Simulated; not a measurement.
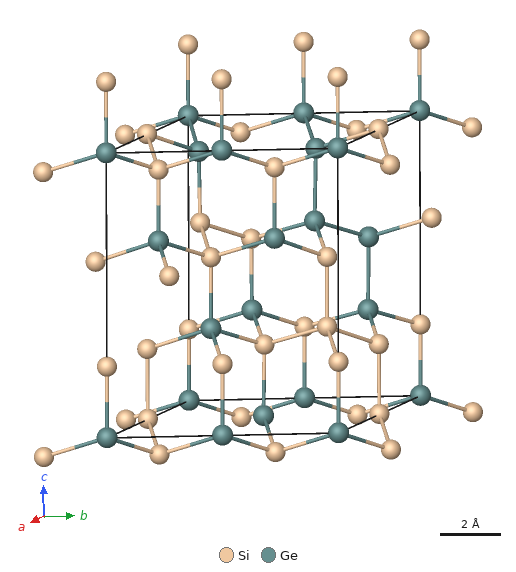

This is the input geometry for a relaxation of crystalline SiGe (a generated structure, set up in P1) (coarse preliminary run). A ball-and-stick model of the cell of the calculation, seen slightly off an axis.

Case: elements placed on the diamond lattice with unlike neighbours, relaxed further on a centred mesh.

These are results of DFT PBE, scalar-relativistic, plane waves, PAW, not measurements.

Input file:
```yaml
crystal:
  lattice:
    - [-5.6093548731, -5.5129504606, 0.0389473997]
    - [-0.040223033, 5.5142260939, 5.6108141729]
    - [-5.6362074062, 5.5787503933, -5.6351154393]
  atoms:
    - { symbol: Si, position: [0.5059641918, 0.0009610309, 0.002462361] }
    - { symbol: Si, position: [0.3365075087, 0.1694248765, 0.6658290276] }
    - { symbol: Si, position: [0.6674961244, 0.8333193854, 0.3328096713] }
    - { symbol: Si, position: [0.828293268, 0.1647598427, 0.9167033543] }
    - { symbol: Si, position: [0.662439856, 0.3310043394, 0.5845447984] }
    - { symbol: Si, position: [0.1679794113, 0.3299212633, 0.5846900046] }
    - { symbol: Si, position: [0.5025354239, 0.5040940436, 0.2539459387] }
    - { symbol: Si, position: [0.9982693023, 0.4986801232, 0.2505914926] }
    - { symbol: Si, position: [0.8316477425, 0.6674583921, 0.9169082058] }
    - { symbol: Si, position: [0.6669686938, 0.834600875, 0.577920366] }
    - { symbol: Si, position: [0.5035059865, 0.9984303943, 0.2472092025] }
    - { symbol: Si, position: [0.9946131512, 0.9984148636, 0.2497277399] }
    - { symbol: Ge, position: [0.9954303992, 0.9982435702, 0.0006525531] }
    - { symbol: Ge, position: [0.8326811223, 0.1649143993, 0.6669510418] }
    - { symbol: Ge, position: [0.6662722387, 0.33117556, 0.335034212] }
    - { symbol: Ge, position: [0.1668824338, 0.3318896376, 0.3344260986] }
    - { symbol: Ge, position: [0.5050491534, 0.5004143743, 0.0053065743] }
    - { symbol: Ge, position: [0.9951491528, 0.4970932127, 0.0009835254] }
    - { symbol: Ge, position: [0.8278084711, 0.664242623, 0.6670394133] }
    - { symbol: Ge, position: [0.3374446401, 0.6639648912, 0.6638552684] }
    - { symbol: Ge, position: [0.1675608388, 0.833442926, 0.3275882882] }
    - { symbol: Ge, position: [0.3360490962, 0.1641100267, 0.91609338] }
    - { symbol: Ge, position: [0.3363085998, 0.6702169647, 0.9184852963] }
    - { symbol: Ge, position: [0.167914359, 0.8371764961, 0.5824474694] }
  symmetry: { detect: false }
basis:
  ecutwfc: 420
kpoints:
  mp_grid: { grid: [3, 3, 2] }
hamiltonian:
  xc: pbe
scf:
  occupations: { method: gaussian, width: 0.1 }
  lower_state_search: "off"
output:
  forces: true
  stress: true
  eigenvalues: true
relax:
  adjacent_minimum: "off"
  f_tol: 0.04
  max_steps: 25
  cell: { stress_tol: 0.3 }
```

Command:
```bash
dft run input.yaml --threads 4 --pin off --max-ram 9216MiB --backend cpu --events-out ev --progress --plain --runs-dir out
```

### What does the optimiser find from here?

Over 2 accepted moves (3 points after the start) the energy falls by 2.1 meV per atom. Largest force component: 0.041 eV/Å at the start, 0.021 eV/Å at the end. The pressure goes from 0.04 to −0.01 GPa. The SCF was repeated once at an unchanged geometry on a basis and grid sized afresh for the cell, which shifted the energy by less than 0.05 meV per atom at most. The largest moves relative to the cell, 0.010 Å, are those of Si1 and Si9. Si9 goes along [2 −3 1]. By element the largest moves are Si 0.010 Å, Ge 0.009 Å. The volume changes by +0.1 %, with a 7.865 → 7.926 Å (+0.8 %), b 7.867 → 7.929 Å (+0.8 %), c 9.729 → 9.681 Å (−0.5 %), α 90.5° → 90.0°, β 89.5° → 90.0°, γ 119.0° → 120.0°. Near-neighbour distances that change, for instance: Si3–Si11 2.388 → 2.396 Å, Si10–Ge19 2.414 → 2.421 Å, Ge17–Ge23 2.452 → 2.459 Å, Ge20–Ge24 2.461 → 2.467 Å. The space group stays P1 (No. 1). Cost: 37 s on 4 threads of Intel(R) Xeon(R) 6975P-C (Granite Rapids), with other jobs on the host, peak memory 1.9 GiB.

Final geometry:

```xyz
24
Lattice="-5.6059 -5.6038 0.0005 -0.0020 5.6054 5.6076 -5.5904 5.5887 -5.5891" Properties=species:S:1:pos:R:3 pbc="T T T"
Si   -2.8459   -2.8106   -0.0019
Si   -5.6047    2.7899   -2.7657
Si   -5.6001    2.7925    2.8168
Si   -9.7720    1.3999   -4.2058
Si   -6.9848    1.4076   -1.4150
Si   -4.2152    4.1760   -1.4217
Si   -4.2423    1.4270    1.4032
Si   -7.0022   -1.4015    1.3917
Si   -9.7938    4.1996   -1.3878
Si   -6.9754    4.1662    1.4452
Si   -4.2111    4.1547    4.2148
Si   -6.9785    1.4142    4.1973
Ge   -5.5817    0.0210    5.5952
Ge   -8.3911   -0.0119   -2.7992
Ge   -5.6046   -0.0021   -0.0101
Ge   -2.8012    2.7967   -0.0046
Ge   -2.8591    0.0102    2.7831
Ge   -5.5803   -2.7849    2.7846
Ge   -8.3680    2.8112    0.0006
Ge   -5.5993    5.5453    0.0191
Ge   -2.7678    5.5636    2.8479
Ge   -7.0100    4.1578   -4.2017
Ge   -7.0259    7.0056   -1.3769
Ge   -4.2040    7.0040    1.4381
```

The end point in the same view:

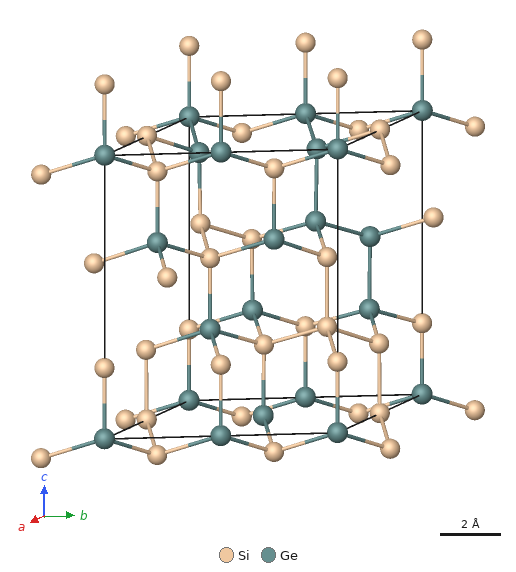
